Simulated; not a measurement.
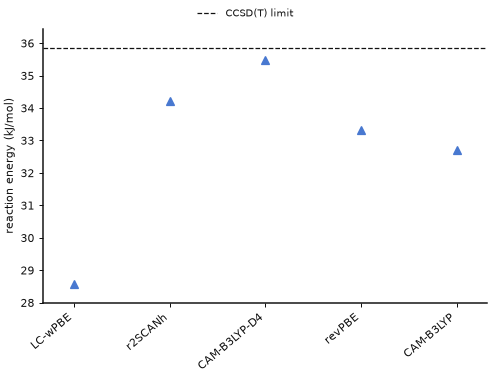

Electronic reaction energy of CH₅NOSn (C[O][Sn][NH2]) [singlet] + NH₃ (N) → SnN₂H₄ ([NH2][Sn][NH2]) [singlet] + CH₄O (CO) (SMILES in brackets) at several levels (functionals in def2-TZVPP unless a basis is named), isolated molecules at PBE0-D4 triple-zeta geometries, minima by their frequencies, no zero-point or thermal terms. The line is frozen-core CCSD(T) at the basis limit (MP2 extrapolated from triple and quadruple zeta, plus CCSD(T) less MP2 in a smaller set). No dispersion term is added to LC-wPBE, r2SCANh, revPBE and CAM-B3LYP. Core potentials past Kr.

**Which level comes closest to the line (CCSD(T) limit), and which misses most?**

Closest CAM-B3LYP-D4 (35.5 kJ/mol), against 35.9 kJ/mol; farthest LC-wPBE (28.6 kJ/mol).

**Give the values.**

```
        level  kJ/mol  less CCSD(T) limit
      LC-wPBE    28.6                −7.3
      r2SCANh    34.2                −1.6
 CAM-B3LYP-D4    35.5                −0.4
       revPBE    33.3                −2.5
    CAM-B3LYP    32.7                −3.1
CCSD(T) limit    35.9                 0.0
```

Caveats: outer-core shells are correlated without core-valence functions, which makes the correlated values less sure; spin-orbit coupling is left out, and with Sn it can shift these values; one conformer of each flexible molecule.
